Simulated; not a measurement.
# SiPH₅O₂: molecular dynamics (part 1 of 4)

System: SiPH₅O₂.
Method: RKS PBE/STO-3G.

It belongs to a series of runs on one base structure; here: dynamics from the highest image of the converged band. Figures and captions count atoms from 1; the log counts them from 0 in places.

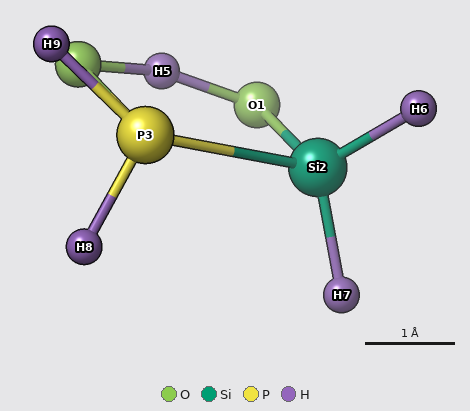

Figure 1. The starting structure (ball-and-stick view, seen at a tilt; atoms are numbered from 1 in the order of the input). Bond lengths as drawn: H–O 1.22 to 1.23 Å, H–P 1.44 to 1.49 Å, H–Si 1.47 Å, O–P 1.79 Å, O–Si 1.66 Å and P–Si 2.37 Å.

**The input**
```yaml
crystal:
  periodic: [false, false, false]
  atoms:
    - { symbol: O, position_ang: [-1.140632, 0.806522, -1.003062] }
    - { symbol: Si, position_ang: [0.397675, 1.170971, -0.490247] }
    - { symbol: P, position_ang: [0.500832, -0.780528, 0.854777] }
    - { symbol: O, position_ang: [-1.17172, -1.185853, 0.348364] }
    - { symbol: H, position_ang: [-1.383773, -0.204222, -0.340035] }
    - { symbol: H, position_ang: [0.592709, 2.353279, 0.354182] }
    - { symbol: H, position_ang: [1.478586, 1.118306, -1.481024] }
    - { symbol: H, position_ang: [1.223412, -1.7251, 0.038603] }
    - { symbol: H, position_ang: [-0.40859, -1.599675, 1.701441] }
basis:
  gaussian: { orbitals: STO-3G }
hamiltonian:
  xc: pbe
md:
  timestep: 0.5
  n_steps: 200
  ensemble: nve
  temperature: 300.0
  initial_velocities: maxwell_boltzmann
  seed: 8795
```

Run on 1 thread of Arm Neoverse V2, 24 GiB of memory available, shared host.

Run as:
```bash
dft run input.yaml --threads 1 --pin off --max-ram 2048MiB --backend cpu --events-out ev --progress --plain --runs-dir out
```

**What the program printed**
```
Engine: dft, aarch64-unknown-linux-gnu
Functional definition: PBE
  parameter kappa = 0.804
  parameter beta = 0.06672455060314922
  exchange = pbe_x(kappa = kappa, mu = beta*pi^2/3)
  correlation = pbe_c(beta = beta)
449 factors; integrals over basis functions are off by at most 1.2e-5 eV
mean field evaluation 1: about -21062.9635 eV, gradient 4.8e1 eV
mean field evaluation 2: about -20857.4222 eV, gradient 2.2e2 eV
mean field evaluation 4: about -21070.5214 eV, gradient 2.0e1 eV
mean field evaluation 8: about -21071.8625 eV, gradient 2.7e-1 eV
mean field evaluation 16: about -21071.8150 eV, gradient 2.5e-5 eV
mean field -21071.81498284 eV, -774.3749176301 hartree, gradient 2.5e-5 eV, S^2 0.000000; 0 other end points of the search recorded, 0 dependent functions left out
the calculation of the forces begins
reference -21071.81500224 eV, -774.3749183432 hartree; 25, 25 occupied and 8, 8 virtual orbitals, 449 factors
md step     0: t =     0.00 fs  T =   300.0 K  F+E_penalty+E_count = -21071.81498284 eV  E_kin = 0.271446 eV  conserved = -21071.54353684 eV  (26 SCF iters)
these checks for a lower state are left out or cut short: starts, cluster_reference, orbital_swaps, neighbouring_geometries, increment
449 factors; integrals over basis functions are off by at most 1.2e-5 eV
mean field -21071.81311638 eV, -774.3748490390 hartree, gradient 2.6e-5 eV, S^2 0.000000; 0 other end points of the search recorded, 0 dependent functions left out
the calculation of the forces begins
reference -21071.81313580 eV, -774.3748497529 hartree; 25, 25 occupied and 8, 8 virtual orbitals, 449 factors
md step     1: t =     0.50 fs  T =   298.0 K  F+E_penalty+E_count = -21071.81311638 eV  E_kin = 0.269598 eV  conserved = -21071.54351800 eV  (29 SCF iters)
[... from here on the SCF iterations and repeated set-up lines of each step are left out, up to the last step ...]
md step     2: t =     1.00 fs  T =   292.1 K  F+E_penalty+E_count = -21071.80774919 eV  E_kin = 0.264277 eV  conserved = -21071.54347262 eV  (29 SCF iters)
md step     3: t =     1.50 fs  T =   283.1 K  F+E_penalty+E_count = -21071.79959342 eV  E_kin = 0.256185 eV  conserved = -21071.54340871 eV  (23 SCF iters)
md step     4: t =     2.00 fs  T =   272.2 K  F+E_penalty+E_count = -21071.78965939 eV  E_kin = 0.246322 eV  conserved = -21071.54333754 eV  (23 SCF iters)
md step     5: t =     2.50 fs  T =   260.6 K  F+E_penalty+E_count = -21071.77908871 eV  E_kin = 0.235821 eV  conserved = -21071.54326750 eV  (23 SCF iters)
md step     6: t =     3.00 fs  T =   249.5 K  F+E_penalty+E_count = -21071.76899050 eV  E_kin = 0.225781 eV  conserved = -21071.54320977 eV  (23 SCF iters)
md step     7: t =     3.50 fs  T =   240.0 K  F+E_penalty+E_count = -21071.76028459 eV  E_kin = 0.217114 eV  conserved = -21071.54317057 eV  (23 SCF iters)
md step     8: t =     4.00 fs  T =   232.6 K  F+E_penalty+E_count = -21071.75359931 eV  E_kin = 0.210447 eV  conserved = -21071.54315215 eV  (22 SCF iters)
md step     9: t =     4.50 fs  T =   227.8 K  F+E_penalty+E_count = -21071.74923203 eV  E_kin = 0.206079 eV  conserved = -21071.54315304 eV  (24 SCF iters)
md step    10: t =     5.00 fs  T =   225.5 K  F+E_penalty+E_count = -21071.74717884 eV  E_kin = 0.204013 eV  conserved = -21071.54316631 eV  (24 SCF iters)
md step    11: t =     5.50 fs  T =   225.5 K  F+E_penalty+E_count = -21071.74723487 eV  E_kin = 0.204053 eV  conserved = -21071.54318182 eV  (24 SCF iters)
md step    12: t =     6.00 fs  T =   227.6 K  F+E_penalty+E_count = -21071.74914800 eV  E_kin = 0.205959 eV  conserved = -21071.54318922 eV  (30 SCF iters)
md step    13: t =     6.50 fs  T =   231.7 K  F+E_penalty+E_count = -21071.75279800 eV  E_kin = 0.209622 eV  conserved = -21071.54317589 eV  (29 SCF iters)
md step    14: t =     7.00 fs  T =   237.9 K  F+E_penalty+E_count = -21071.75838719 eV  E_kin = 0.215257 eV  conserved = -21071.54313055 eV  (29 SCF iters)
md step    15: t =     7.50 fs  T =   247.1 K  F+E_penalty+E_count = -21071.76661275 eV  E_kin = 0.223566 eV  conserved = -21071.54304642 eV  (29 SCF iters)
md step    16: t =     8.00 fs  T =   260.7 K  F+E_penalty+E_count = -21071.77879408 eV  E_kin = 0.235877 eV  conserved = -21071.54291732 eV  (29 SCF iters)
md step    17: t =     8.50 fs  T =   281.0 K  F+E_penalty+E_count = -21071.79695977 eV  E_kin = 0.254218 eV  conserved = -21071.54274181 eV  (29 SCF iters)
md step    18: t =     9.00 fs  T =   311.0 K  F+E_penalty+E_count = -21071.82388258 eV  E_kin = 0.281361 eV  conserved = -21071.54252158 eV  (29 SCF iters)
md step    19: t =     9.50 fs  T =   354.6 K  F+E_penalty+E_count = -21071.86308202 eV  E_kin = 0.320825 eV  conserved = -21071.54225714 eV  (27 SCF iters)
md step    20: t =    10.00 fs  T =   416.5 K  F+E_penalty+E_count = -21071.91882874 eV  E_kin = 0.376881 eV  conserved = -21071.54194793 eV  (29 SCF iters)
md step    21: t =    10.50 fs  T =   502.4 K  F+E_penalty+E_count = -21071.99617193 eV  E_kin = 0.454577 eV  conserved = -21071.54159480 eV  (29 SCF iters)
md step    22: t =    11.00 fs  T =   618.7 K  F+E_penalty+E_count = -21072.10097455 eV  E_kin = 0.559769 eV  conserved = -21071.54120575 eV  (29 SCF iters)
md step    23: t =    11.50 fs  T =   772.6 K  F+E_penalty+E_count = -21072.23985262 eV  E_kin = 0.699034 eV  conserved = -21071.54081840 eV  (29 SCF iters)
md step    24: t =    12.00 fs  T =   971.6 K  F+E_penalty+E_count = -21072.41969406 eV  E_kin = 0.879141 eV  conserved = -21071.54055307 eV  (29 SCF iters)
md step    25: t =    12.50 fs  T =  1221.6 K  F+E_penalty+E_count = -21072.64601387 eV  E_kin = 1.105310 eV  conserved = -21071.54070429 eV  (28 SCF iters)
md step    26: t =    13.00 fs  T =  1521.9 K  F+E_penalty+E_count = -21072.91887910 eV  E_kin = 1.377036 eV  conserved = -21071.54184310 eV  (27 SCF iters)
md step    27: t =    13.50 fs  T =  1857.3 K  F+E_penalty+E_count = -21073.22521307 eV  E_kin = 1.680509 eV  conserved = -21071.54470412 eV  (27 SCF iters)
md step    28: t =    14.00 fs  T =  2188.7 K  F+E_penalty+E_count = -21073.52969001 eV  E_kin = 1.980412 eV  conserved = -21071.54927796 eV  (27 SCF iters)
md step    29: t =    14.50 fs  T =  2458.0 K  F+E_penalty+E_count = -21073.77704706 eV  E_kin = 2.224051 eV  conserved = -21071.55299588 eV  (24 SCF iters)
md step    30: t =    15.00 fs  T =  2627.6 K  F+E_penalty+E_count = -21073.92828916 eV  E_kin = 2.377516 eV  conserved = -21071.55077285 eV  (24 SCF iters)
md step    31: t =    15.50 fs  T =  2740.8 K  F+E_penalty+E_count = -21074.02243118 eV  E_kin = 2.479930 eV  conserved = -21071.54250069 eV  (24 SCF iters)
md step    32: t =    16.00 fs  T =  2901.7 K  F+E_penalty+E_count = -21074.16548415 eV  E_kin = 2.625479 eV  conserved = -21071.54000469 eV  (25 SCF iters)
md step    33: t =    16.50 fs  T =  3131.4 K  F+E_penalty+E_count = -21074.38325820 eV  E_kin = 2.833395 eV  conserved = -21071.54986315 eV  (25 SCF iters)
md step    34: t =    17.00 fs  T =  3303.8 K  F+E_penalty+E_count = -21074.54921622 eV  E_kin = 2.989343 eV  conserved = -21071.55987340 eV  (25 SCF iters)
md step    35: t =    17.50 fs  T =  3282.6 K  F+E_penalty+E_count = -21074.53085933 eV  E_kin = 2.970160 eV  conserved = -21071.56069969 eV  (25 SCF iters)
md step    36: t =    18.00 fs  T =  3046.5 K  F+E_penalty+E_count = -21074.31195953 eV  E_kin = 2.756549 eV  conserved = -21071.55541033 eV  (26 SCF iters)
md step    37: t =    18.50 fs  T =  2665.9 K  F+E_penalty+E_count = -21073.96159016 eV  E_kin = 2.412143 eV  conserved = -21071.54944666 eV  (27 SCF iters)
md step    38: t =    19.00 fs  T =  2229.4 K  F+E_penalty+E_count = -21073.56234476 eV  E_kin = 2.017176 eV  conserved = -21071.54516839 eV  (29 SCF iters)
md step    39: t =    19.50 fs  T =  1804.4 K  F+E_penalty+E_count = -21073.17530996 eV  E_kin = 1.632638 eV  conserved = -21071.54267210 eV  (29 SCF iters)
md step    40: t =    20.00 fs  T =  1431.6 K  F+E_penalty+E_count = -21072.83674187 eV  E_kin = 1.295343 eV  conserved = -21071.54139897 eV  (27 SCF iters)
md step    41: t =    20.50 fs  T =  1132.2 K  F+E_penalty+E_count = -21072.56526165 eV  E_kin = 1.024426 eV  conserved = -21071.54083520 eV  (30 SCF iters)
md step    42: t =    21.00 fs  T =   915.6 K  F+E_penalty+E_count = -21072.36908055 eV  E_kin = 0.828436 eV  conserved = -21071.54064421 eV  (29 SCF iters)
md step    43: t =    21.50 fs  T =   785.0 K  F+E_penalty+E_count = -21072.25089346 eV  E_kin = 0.710260 eV  conserved = -21071.54063345 eV  (30 SCF iters)
md step    44: t =    22.00 fs  T =   740.5 K  F+E_penalty+E_count = -21072.21071667 eV  E_kin = 0.670005 eV  conserved = -21071.54071124 eV  (30 SCF iters)
md step    45: t =    22.50 fs  T =   780.7 K  F+E_penalty+E_count = -21072.24723486 eV  E_kin = 0.706359 eV  conserved = -21071.54087586 eV  (30 SCF iters)
md step    46: t =    23.00 fs  T =   902.5 K  F+E_penalty+E_count = -21072.35782847 eV  E_kin = 0.816583 eV  conserved = -21071.54124552 eV  (29 SCF iters)
md step    47: t =    23.50 fs  T =  1099.3 K  F+E_penalty+E_count = -21072.53680693 eV  E_kin = 0.994634 eV  conserved = -21071.54217299 eV  (29 SCF iters)
md step    48: t =    24.00 fs  T =  1354.7 K  F+E_penalty+E_count = -21072.77022855 eV  E_kin = 1.225748 eV  conserved = -21071.54448070 eV  (29 SCF iters)
md step    49: t =    24.50 fs  T =  1629.6 K  F+E_penalty+E_count = -21073.02426061 eV  E_kin = 1.474538 eV  conserved = -21071.54972273 eV  (27 SCF iters)
md step    50: t =    25.00 fs  T =  1840.5 K  F+E_penalty+E_count = -21073.22492555 eV  E_kin = 1.665292 eV  conserved = -21071.55963327 eV  (27 SCF iters)
md step    51: t =    25.50 fs  T =  1844.7 K  F+E_penalty+E_count = -21073.24149441 eV  E_kin = 1.669084 eV  conserved = -21071.57241080 eV  (26 SCF iters)
md step    52: t =    26.00 fs  T =  1501.6 K  F+E_penalty+E_count = -21072.93291146 eV  E_kin = 1.358715 eV  conserved = -21071.57419649 eV  (27 SCF iters)
md step    53: t =    26.50 fs  T =   906.1 K  F+E_penalty+E_count = -21072.36296742 eV  E_kin = 0.819858 eV  conserved = -21071.54310933 eV  (27 SCF iters)
md step    54: t =    27.00 fs  T =   587.4 K  F+E_penalty+E_count = -21072.03995531 eV  E_kin = 0.531531 eV  conserved = -21071.50842425 eV  (26 SCF iters)
md step    55: t =    27.50 fs  T =   989.9 K  F+E_penalty+E_count = -21072.43071624 eV  E_kin = 0.895672 eV  conserved = -21071.53504420 eV  (26 SCF iters)
md step    56: t =    28.00 fs  T =  1774.7 K  F+E_penalty+E_count = -21073.17995262 eV  E_kin = 1.605762 eV  conserved = -21071.57419069 eV  (25 SCF iters)
md step    57: t =    28.50 fs  T =  2332.4 K  F+E_penalty+E_count = -21073.68951788 eV  E_kin = 2.110433 eV  conserved = -21071.57908497 eV  (25 SCF iters)
md step    58: t =    29.00 fs  T =  2466.9 K  F+E_penalty+E_count = -21073.79885954 eV  E_kin = 2.232095 eV  conserved = -21071.56676486 eV  (28 SCF iters)
md step    59: t =    29.50 fs  T =  2297.5 K  F+E_penalty+E_count = -21073.63365432 eV  E_kin = 2.078859 eV  conserved = -21071.55479557 eV  (29 SCF iters)
md step    60: t =    30.00 fs  T =  1991.2 K  F+E_penalty+E_count = -21073.34916380 eV  E_kin = 1.801650 eV  conserved = -21071.54751377 eV  (26 SCF iters)
md step    61: t =    30.50 fs  T =  1661.4 K  F+E_penalty+E_count = -21073.04706243 eV  E_kin = 1.503241 eV  conserved = -21071.54382099 eV  (29 SCF iters)
md step    62: t =    31.00 fs  T =  1368.9 K  F+E_penalty+E_count = -21072.78074030 eV  E_kin = 1.238637 eV  conserved = -21071.54210325 eV  (30 SCF iters)
md step    63: t =    31.50 fs  T =  1142.8 K  F+E_penalty+E_count = -21072.57539006 eV  E_kin = 1.034028 eV  conserved = -21071.54136217 eV  (30 SCF iters)
md step    64: t =    32.00 fs  T =   995.5 K  F+E_penalty+E_count = -21072.44184825 eV  E_kin = 0.900753 eV  conserved = -21071.54109543 eV  (30 SCF iters)
md step    65: t =    32.50 fs  T =   931.5 K  F+E_penalty+E_count = -21072.38391798 eV  E_kin = 0.842857 eV  conserved = -21071.54106057 eV  (30 SCF iters)
md step    66: t =    33.00 fs  T =   951.4 K  F+E_penalty+E_count = -21072.40197950 eV  E_kin = 0.860830 eV  conserved = -21071.54114956 eV  (30 SCF iters)
md step    67: t =    33.50 fs  T =  1053.6 K  F+E_penalty+E_count = -21072.49462288 eV  E_kin = 0.953284 eV  conserved = -21071.54133874 eV  (30 SCF iters)
md step    68: t =    34.00 fs  T =  1234.9 K  F+E_penalty+E_count = -21072.65904266 eV  E_kin = 1.117369 eV  conserved = -21071.54167329 eV  (30 SCF iters)
md step    69: t =    34.50 fs  T =  1490.0 K  F+E_penalty+E_count = -21072.89042240 eV  E_kin = 1.348143 eV  conserved = -21071.54227976 eV  (30 SCF iters)
md step    70: t =    35.00 fs  T =  1808.9 K  F+E_penalty+E_count = -21073.18011175 eV  E_kin = 1.636688 eV  conserved = -21071.54342418 eV  (29 SCF iters)
md step    71: t =    35.50 fs  T =  2172.9 K  F+E_penalty+E_count = -21073.51175793 eV  E_kin = 1.966113 eV  conserved = -21071.54564494 eV  (29 SCF iters)
md step    72: t =    36.00 fs  T =  2546.0 K  F+E_penalty+E_count = -21073.85356985 eV  E_kin = 2.303638 eV  conserved = -21071.54993155 eV  (29 SCF iters)
md step    73: t =    36.50 fs  T =  2859.6 K  F+E_penalty+E_count = -21074.14490792 eV  E_kin = 2.587411 eV  conserved = -21071.55749679 eV  (29 SCF iters)
md step    74: t =    37.00 fs  T =  3000.3 K  F+E_penalty+E_count = -21074.28250242 eV  E_kin = 2.714714 eV  conserved = -21071.56778873 eV  (26 SCF iters)
md step    75: t =    37.50 fs  T =  2832.8 K  F+E_penalty+E_count = -21074.13698782 eV  E_kin = 2.563214 eV  conserved = -21071.57377376 eV  (25 SCF iters)
md step    76: t =    38.00 fs  T =  2321.0 K  F+E_penalty+E_count = -21073.66127949 eV  E_kin = 2.100074 eV  conserved = -21071.56120558 eV  (25 SCF iters)
md step    77: t =    38.50 fs  T =  1703.1 K  F+E_penalty+E_count = -21073.07257825 eV  E_kin = 1.541027 eV  conserved = -21071.53155098 eV  (25 SCF iters)
md step    78: t =    39.00 fs  T =  1394.2 K  F+E_penalty+E_count = -21072.78518360 eV  E_kin = 1.261478 eV  conserved = -21071.52370537 eV  (25 SCF iters)
md step    79: t =    39.50 fs  T =  1506.3 K  F+E_penalty+E_count = -21072.90949730 eV  E_kin = 1.362911 eV  conserved = -21071.54658643 eV  (25 SCF iters)
md step    80: t =    40.00 fs  T =  1739.9 K  F+E_penalty+E_count = -21073.13640755 eV  E_kin = 1.574340 eV  conserved = -21071.56206750 eV  (27 SCF iters)
md step    81: t =    40.50 fs  T =  1822.3 K  F+E_penalty+E_count = -21073.20911978 eV  E_kin = 1.648881 eV  conserved = -21071.56023874 eV  (28 SCF iters)
md step    82: t =    41.00 fs  T =  1718.0 K  F+E_penalty+E_count = -21073.10723990 eV  E_kin = 1.554441 eV  conserved = -21071.55279939 eV  (28 SCF iters)
md step    83: t =    41.50 fs  T =  1509.3 K  F+E_penalty+E_count = -21072.91271235 eV  E_kin = 1.365683 eV  conserved = -21071.54702976 eV  (27 SCF iters)
md step    84: t =    42.00 fs  T =  1277.8 K  F+E_penalty+E_count = -21072.70007788 eV  E_kin = 1.156142 eV  conserved = -21071.54393605 eV  (28 SCF iters)
md step    85: t =    42.50 fs  T =  1071.4 K  F+E_penalty+E_count = -21072.51198459 eV  E_kin = 0.969441 eV  conserved = -21071.54254366 eV  (28 SCF iters)
md step    86: t =    43.00 fs  T =   913.2 K  F+E_penalty+E_count = -21072.36828564 eV  E_kin = 0.826312 eV  conserved = -21071.54197392 eV  (29 SCF iters)
md step    87: t =    43.50 fs  T =   812.9 K  F+E_penalty+E_count = -21072.27723925 eV  E_kin = 0.735484 eV  conserved = -21071.54175517 eV  (28 SCF iters)
md step    88: t =    44.00 fs  T =   774.0 K  F+E_penalty+E_count = -21072.24203483 eV  E_kin = 0.700359 eV  conserved = -21071.54167540 eV  (30 SCF iters)
md step    89: t =    44.50 fs  T =   798.2 K  F+E_penalty+E_count = -21072.26388804 eV  E_kin = 0.722250 eV  conserved = -21071.54163793 eV  (30 SCF iters)
md step    90: t =    45.00 fs  T =   886.2 K  F+E_penalty+E_count = -21072.34348553 eV  E_kin = 0.801884 eV  conserved = -21071.54160195 eV  (29 SCF iters)
md step    91: t =    45.50 fs  T =  1038.9 K  F+E_penalty+E_count = -21072.48159737 eV  E_kin = 0.940012 eV  conserved = -21071.54158545 eV  (29 SCF iters)
md step    92: t =    46.00 fs  T =  1256.7 K  F+E_penalty+E_count = -21072.67880815 eV  E_kin = 1.137094 eV  conserved = -21071.54171378 eV  (29 SCF iters)
md step    93: t =    46.50 fs  T =  1537.7 K  F+E_penalty+E_count = -21072.93363898 eV  E_kin = 1.391322 eV  conserved = -21071.54231651 eV  (28 SCF iters)
md step    94: t =    47.00 fs  T =  1871.8 K  F+E_penalty+E_count = -21073.23771723 eV  E_kin = 1.693672 eV  conserved = -21071.54404543 eV  (28 SCF iters)
md step    95: t =    47.50 fs  T =  2230.9 K  F+E_penalty+E_count = -21073.56649017 eV  E_kin = 2.018599 eV  conserved = -21071.54789113 eV  (27 SCF iters)
md step    96: t =    48.00 fs  T =  2554.4 K  F+E_penalty+E_count = -21073.86589617 eV  E_kin = 2.311239 eV  conserved = -21071.55465728 eV  (26 SCF iters)
md step    97: t =    48.50 fs  T =  2742.3 K  F+E_penalty+E_count = -21074.04415449 eV  E_kin = 2.481266 eV  conserved = -21071.56288882 eV  (25 SCF iters)
md step    98: t =    49.00 fs  T =  2688.9 K  F+E_penalty+E_count = -21073.99858190 eV  E_kin = 2.432963 eV  conserved = -21071.56561920 eV  (25 SCF iters)
md step    99: t =    49.50 fs  T =  2389.9 K  F+E_penalty+E_count = -21073.71565197 eV  E_kin = 2.162406 eV  conserved = -21071.55324577 eV  (25 SCF iters)
md step   100: t =    50.00 fs  T =  2045.5 K  F+E_penalty+E_count = -21073.38405285 eV  E_kin = 1.850818 eV  conserved = -21071.53323477 eV  (25 SCF iters)
md step   101: t =    50.50 fs  T =  1918.1 K  F+E_penalty+E_count = -21073.26915900 eV  E_kin = 1.735552 eV  conserved = -21071.53360741 eV  (25 SCF iters)
md step   102: t =    51.00 fs  T =  2006.6 K  F+E_penalty+E_count = -21073.36758836 eV  E_kin = 1.815583 eV  conserved = -21071.55200515 eV  (26 SCF iters)
md step   103: t =    51.50 fs  T =  2068.9 K  F+E_penalty+E_count = -21073.43335608 eV  E_kin = 1.871939 eV  conserved = -21071.56141696 eV  (27 SCF iters)
md step   104: t =    52.00 fs  T =  1943.2 K  F+E_penalty+E_count = -21073.31593286 eV  E_kin = 1.758282 eV  conserved = -21071.55765123 eV  (29 SCF iters)
md step   105: t =    52.50 fs  T =  1653.4 K  F+E_penalty+E_count = -21073.04605333 eV  E_kin = 1.496021 eV  conserved = -21071.55003242 eV  (29 SCF iters)
```

Run time: the PBE/STO-3G dynamics run behind this (9 atoms in its input) needed 4.8 min on one thread of Arm Neoverse V2. The machine was shared, so the time is rough. The program was a development build.
